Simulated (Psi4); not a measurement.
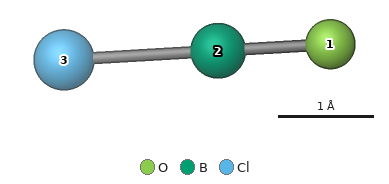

*The input geometry (ball-and-stick view, seen at a tilt; atoms are numbered from 1 in the order of the input).*

Bond lengths as drawn: B–Cl 1.64 Å and B–O 1.19 Å.

# BClO: geometry relaxation (part 1 of 3)

BClO (boron chloride oxide), SMILES O=BCl, computed with B97-3/6-311++G(2d,2p), RKS (Psi4 1.11).

The geometry comes from this level: GFN2-xTB (4 decimals).

Input file (calc.py)
```python
import psi4
from rdkit import Chem

psi4.set_memory(1600000000)
psi4.set_num_threads(1)
psi4.core.set_output_file('bclo.out', False)

rd = Chem.SDMolSupplier('bclo.sdf', removeHs=False, sanitize=False)[0]
xyz = rd.GetConformer().GetPositions()
atoms = '\n'.join(f'{a.GetSymbol()} {x:.4f} {y:.4f} {z:.4f}' for a, (x, y, z) in zip(rd.GetAtoms(), xyz))
mol = psi4.geometry('0 1\n' + atoms + '\nsymmetry c1')

psi4.set_options({
    'basis': '6-311++G(2d,2p)',
    'reference': 'rks',
    'scf_type': 'pk',
    'geom_maxiter': 60,
})

e = psi4.optimize('b97-3')
print('E =', round(e, 9))
mol.save_xyz_file('final.xyz', False)
for k, v in sorted(psi4.core.scalar_variables().items()):
    print(f'{k:45s} {v:18.10f}')
```

File bclo.sdf
```

     RDKit          3D

  3  2  0  0  0  0  0  0  0  0999 V2000
    1.0196    0.6062    0.6270 O   0  0  0  0  0  0  0  0  0  0  0  0
    0.1131    0.0666    0.0695 B   0  0  0  0  0  0  0  0  0  0  0  0
   -1.1326   -0.6728   -0.6965 Cl  0  0  0  0  0  0  0  0  0  0  0  0
  2  1  2  0
  3  2  1  0
M  END
$$$$
```

Hardware: 1 thread of Intel Xeon (Sapphire Rapids), 16 GiB of memory available, shared host.

Launched with:
```bash
python calc.py
```

What the program printed
```
gradient() will perform analytic gradient computation.

   => Loading Basis Set <=

    Name: 6-311++G(2D,2P)
    Role: ORBITAL
    Keyword: BASIS

         ---------------------------------------------------------
                                   SCF
                              RKS Reference
                        1 Threads,   1525 MiB Core
         ---------------------------------------------------------

  ==> Geometry <==

    Molecular point group: c1
    Full point group: Cs

    Geometry (in Angstrom), charge = 0, multiplicity = 1:

       Center              X                  Y                   Z               Mass
    ------------   -----------------  -----------------  -----------------  -----------------
         O            1.614289046738     0.818356229978     0.000000000000    15.994914619570
         B            0.550348038957     0.278220884012     0.000000000000    11.009305360000
         CL          -0.911650301454    -0.461912686796    -0.000000000000    34.968852682000

  Running in c1 symmetry.

  Rotational constants: A = 3209355.00730  B =      0.18106  C =      0.18106 [cm^-1]
  Rotational constants: A = 96214042623.41832  B =   5428.10434  C =   5428.10404 [MHz]
  Nuclear repulsion =   70.602644870230719

  Charge       = 0
  Multiplicity = 1
  Electrons    = 30
  Nalpha       = 15
  Nbeta        = 15

  ==> Algorithm <==

  SCF Algorithm Type is PK.
  DIIS enabled.
  MOM disabled.
  Fractional occupation disabled.
  Guess Type is SAD.
  Energy threshold   = 1.00e-08
  Density threshold  = 1.00e-08
  Integral threshold = 1.00e-12

  ==> Primary Basis <==

  Basis Set: 6-311++G(2D,2P)
    Blend: 6-311++G(2D,2P)
    Number of shells: 37
    Number of basis functions: 89
    Number of Cartesian functions: 95
    Spherical Harmonics?: true
    Max angular momentum: 2

  ==> DFT Potential <==

   => LibXC <=

    Version 7.1.2

   => Composite Functional: B97-3 <=

    B97-3 Hyb-GGA Exchange-Correlation Functional

    Deriv               =              1
    GGA                 =           TRUE
    Meta                =          FALSE

    Exchange Hybrid     =           TRUE
    MP2 Hybrid          =          FALSE

   => Exchange-Correlation Functionals <=

    1.0000       Becke 97-3

   => Exact (HF) Exchange <=

    0.2693               HF

   => LibXC Density Thresholds  <==

    XC_HYB_GGA_XC_B97_3:  1.00E-14

   => Molecular Quadrature <=

    Radial Scheme          =       TREUTLER
    Pruning Scheme         =           NONE
    Nuclear Scheme         =       TREUTLER

    Blocking Scheme        =         OCTREE
    BS radius alpha        =              1
    Pruning alpha          =              1
    Radial Points          =             75
    Spherical Points       =            302
    Total Points           =          66321
    Total Blocks           =            567
    Max Points             =            255
    Max Functions          =             87
    Weights Tolerance      =       1.00E-15

  ==> Integral Setup <==

  Using in-core PK algorithm.
   Calculation information:
      Number of atoms:                   3
      Number of AO shells:              37
      Number of primitives:             67
      Number of atomic orbitals:        95
      Number of basis functions:        89

      Integral cutoff                 1.00e-12
      Number of threads:                 1

  Performing in-core PK
  Using 16044030 doubles for integral storage.
  We computed 225834 shell quartets total.
  Whereas there are 247456 unique shell quartets.

  ==> DiskJK: Disk-Based J/K Matrices <==

    J tasked:                  Yes
    K tasked:                  Yes
    wK tasked:                  No
    Memory [MiB]:             1003
    Schwarz Cutoff:          1E-12

  Cached 100.0% of DFT collocation blocks in 0.137 [GiB].

  Minimum eigenvalue in the overlap matrix is 2.2587387209E-04.
  Reciprocal condition number of the overlap matrix is 3.9157837007E-05.
    Using symmetric orthogonalization.

  ==> Pre-Iterations <==

  SCF Guess: Superposition of Atomic Densities via on-the-fly atomic UHF (no occupation information).

   -------------------------
    Irrep   Nso     Nmo
   -------------------------
     A         89      89
   -------------------------
    Total      89      89
   -------------------------

  ==> Iterations <==

                        Total Energy        Delta E     RMS |[F,P]|

   @RKS iter SAD:  -559.83569556328973   -5.59836e+02   0.00000e+00
   @RKS iter   1:  -560.06038599500982   -2.24690e-01   9.05534e-03 DIIS/ADIIS
   @RKS iter   2:  -558.95442515761647    1.10596e+00   1.93283e-02 DIIS/ADIIS
   @RKS iter   3:  -560.30241317030175   -1.34799e+00   1.68035e-03 DIIS/ADIIS
   @RKS iter   4:  -560.31119129098124   -8.77812e-03   8.38733e-04 DIIS/ADIIS
   @RKS iter   5:  -560.31374946161714   -2.55817e-03   2.25203e-04 DIIS/ADIIS
   @RKS iter   6:  -560.31393800796616   -1.88546e-04   5.80576e-05 DIIS
   @RKS iter   7:  -560.31394815872409   -1.01508e-05   8.46733e-06 DIIS
   @RKS iter   8:  -560.31394837234973   -2.13626e-07   2.03384e-06 DIIS
   @RKS iter   9:  -560.31394838551648   -1.31668e-08   1.63439e-07 DIIS
   @RKS iter  10:  -560.31394838562176   -1.05274e-10   1.57792e-08 DIIS
   @RKS iter  11:  -560.31394838562255   -7.95808e-13   4.34046e-09 DIIS
  Energy and wave function converged.

  ==> Post-Iterations <==

   Electrons on quadrature grid:
      Ntotal   =   30.0000010576 ; deviation = 1.058e-06

    Orbital Energies [Eh]
    ---------------------

    Doubly Occupied:

       1A   -101.863896     2A    -19.251001     3A     -9.637777
       4A     -7.361994     5A     -7.355267     6A     -7.355267
       7A     -6.889253     8A     -1.036109     9A     -0.942074
      10A     -0.541837    11A     -0.448335    12A     -0.440631
      13A     -0.440631    14A     -0.368038    15A     -0.368038

    Virtual:

      16A     -0.010264    17A      0.021766    18A      0.021766
      19A      0.046806    20A      0.053811    21A      0.053811
      22A      0.072710    23A      0.097385    24A      0.109507
      25A      0.109507    26A      0.140082    27A      0.247734
      28A      0.265485    29A      0.265485    30A      0.273308
      31A      0.320380    32A      0.320380    33A      0.369862
      34A      0.397420    35A      0.397420    36A      0.415610
      37A      0.415610    38A      0.443273    39A      0.514768
      40A      0.514770    41A      0.522085    42A      0.522086
      43A      0.545400    44A      0.679995    45A      0.911286
      46A      0.933679    47A      0.933679    48A      1.064598
      49A      1.134131    50A      1.134131    51A      1.222466
      52A      1.338375    53A      1.569609    54A      1.569610
      55A      1.610093    56A      1.808522    57A      1.808523
      58A      1.842942    59A      1.842942    60A      2.067966
      61A      2.067969    62A      2.151670    63A      2.240362
      64A      2.240364    65A      2.353752    66A      2.353756
      67A      2.405745    68A      2.475018    69A      2.475018
      70A      2.618380    71A      2.734814    72A      2.734814
      73A      2.896197    74A      3.035072    75A      5.086569
      76A      5.086569    77A      5.861436    78A      6.796394
      79A      6.796395    80A      7.096460    81A      7.096460
      82A      7.357626    83A      9.929914    84A     14.943601
      85A     26.009273    86A     26.009274    87A     27.513795
      88A     50.111558    89A    216.262081

    Final Occupation by Irrep:
              A
    DOCC [    15 ]
    NA   [    15 ]
    NB   [    15 ]

  @RKS Final Energy:  -560.31394838562255

   => Energetics <=

    Nuclear Repulsion Energy =             70.6026448702307192
    One-Electron Energy =                -911.6549908007117438
    Two-Electron Energy =                 310.9132683230525345
    DFT Exchange-Correlation Energy =     -30.1748707781939984
    Empirical Dispersion Energy =           0.0000000000000000
    VV10 Nonlocal Energy =                  0.0000000000000000
    Total Energy =                       -560.3139483856224388

Computation Completed

Properties will be evaluated at   0.000000,   0.000000,   0.000000 [a0]

Properties computed using the SCF density matrix

 Multipole Moments:

 ------------------------------------------------------------------------------------
     Multipole            Electronic (a.u.)      Nuclear  (a.u.)        Total (a.u.)
 ------------------------------------------------------------------------------------

 L = 1.  Multiply by 2.5417464519 to convert [e a0] to [Debye]
 Dipole X            :         -1.3417727            0.3174692           -1.0243036
 Dipole Y            :         -0.6814366            0.1614555           -0.5199810
 Dipole Z            :          0.0000000            0.0000000            0.0000000
 Magnitude           :                                                    1.1487289

 ------------------------------------------------------------------------------------

	total time  =          3 seconds =       0.05 minutes

         ------------------------------------------------------------
                                   SCF GRAD
         ------------------------------------------------------------

  ==> Geometry <==

    Molecular point group: c1
    Full point group: Cs

    Geometry (in Angstrom), charge = 0, multiplicity = 1:

       Center              X                  Y                   Z               Mass
    ------------   -----------------  -----------------  -----------------  -----------------
         O            1.614289046738     0.818356229978     0.000000000000    15.994914619570
         B            0.550348038957     0.278220884012     0.000000000000    11.009305360000
         CL          -0.911650301454    -0.461912686796    -0.000000000000    34.968852682000

  Nuclear repulsion =   70.602644870230719

  ==> Basis Set <==

  Basis Set: 6-311++G(2D,2P)
    Blend: 6-311++G(2D,2P)
    Number of shells: 37
    Number of basis functions: 89
    Number of Cartesian functions: 95
    Spherical Harmonics?: true
    Max angular momentum: 2

  ==> DirectJKGrad: Integral-Direct SCF Gradients <==

    Gradient:                    1
    J tasked:                  Yes
    K tasked:                  Yes
    wK tasked:                  No
    Integrals threads:           1
    Schwarz Cutoff:          1E-12

   => Molecular Quadrature <=

    Radial Scheme          =       TREUTLER
    Pruning Scheme         =           NONE
    Nuclear Scheme         =       TREUTLER

    Blocking Scheme        =         OCTREE
    BS radius alpha        =              1
    Pruning alpha          =              1
    Radial Points          =             75
    Spherical Points       =            302
    Total Points           =          66321
    Total Blocks           =            567
    Max Points             =            255
    Max Functions          =             87
    Weights Tolerance      =       1.00E-15

  -Total Gradient:
     Atom            X                  Y                   Z
    ------   -----------------  -----------------  -----------------
       1       -0.016473197213    -0.008304043095    -0.000000000000
       2       -0.011981709369    -0.006144782188     0.000000000000
       3        0.028534396047     0.014488999017     0.000000000000

	total time  =          2 seconds =       0.03 minutes

    			-----------------------------------------

    			 OPTKING 3.0: for geometry optimizations

    			        with contributions from

    			-----------------------------------------

	                            ===> Fragment 1 <==

	 Z (Atomic Numbers)          Masses                          Geom
	       8.000000            15.994915          3.05056419  1.54646915  0.00000000
	       5.000000            11.009305          1.04000707  0.52576127  0.00000000
	      17.000000            34.968853         -1.72276939 -0.87288847 -0.00000000

	 - Coordinate -           - BOHR/RAD -       - ANG/DEG -
	 R(1,2)           =         2.254814           1.193196
	 R(2,3)           =         3.096636           1.638669
	 L(1,2,3)         =         3.140458         179.934990
	 l(1,2,3)         =         3.141593         180.000000

	        --- Internal Coordinate Step in ANG or DEG, aJ/ANG or AJ/DEG ---
	-------------------------------------------------------------------------------
	           Coordinate      Previous         Force          Change          New
	           ----------      --------        ------          ------        ------
	               R(1,2)       1.19320        0.15223        0.00901       1.20220
	               R(2,3)       1.63867        0.26341        0.03787       1.67654
	             L(1,2,3)     179.93499        0.00001        0.02707     179.96206
	             l(1,2,3)     180.00000       -0.00000       -0.00000     180.00000
	-------------------------------------------------------------------------------

	                                 ==> Convergence Check <==

	Measures of convergence in internal coordinates in au.

	Criteria marked as inactive (o), active & met (*), and active & unmet ( ).

	----------------------------------------------------------------------------------------------~
	   Step    Total Energy     Delta E     Max Force     RMS Force      Max Disp      RMS Disp   ~
	----------------------------------------------------------------------------------------------~
	  Convergence Criteria     1.00e-06 *    3.00e-04 *             o    1.20e-03 *             o~
	----------------------------------------------------------------------------------------------~
	     1    -560.31394839   -5.60e+02      3.20e-02      1.85e-02 o    7.16e-02      3.68e-02 o  ~
	----------------------------------------------------------------------------------------------

Next Geometry in Ang
	Fragment 1 (Ang)

	    O   1.6309612113   0.8266665851   0.0000000000
	    B   0.5588356830   0.2827594390  -0.0000000000
	   Cl  -0.9368101100  -0.4747615970   0.0000000000

    Structure for next step:
    Molecular point group: c1
    Full point group: Cs

    Geometry (in Angstrom), charge = 0, multiplicity = 1:

    O            0.830965579460    -1.639347058592     0.000000000000
    B            0.287058433356    -0.567221530364    -0.000000000000
    CL          -0.470462602644     0.928424262695     0.000000000000

gradient() will perform analytic gradient computation.

  ==> Geometry <==

    Molecular point group: c1
    Full point group: Cs

    Geometry (in Angstrom), charge = 0, multiplicity = 1:

       Center              X                  Y                   Z               Mass
    ------------   -----------------  -----------------  -----------------  -----------------
         O            0.830965579460    -1.639347058592     0.000000000000    15.994914619570
         B            0.287058433356    -0.567221530364    -0.000000000000    11.009305360000
         CL          -0.470462602644     0.928424262695     0.000000000000    34.968852682000
```

The Psi4 run behind this (3 atoms in its input) took 22 s of wall time on one thread of Intel Xeon Platinum 8488C (Sapphire Rapids). The machine was shared, so the time is rough.
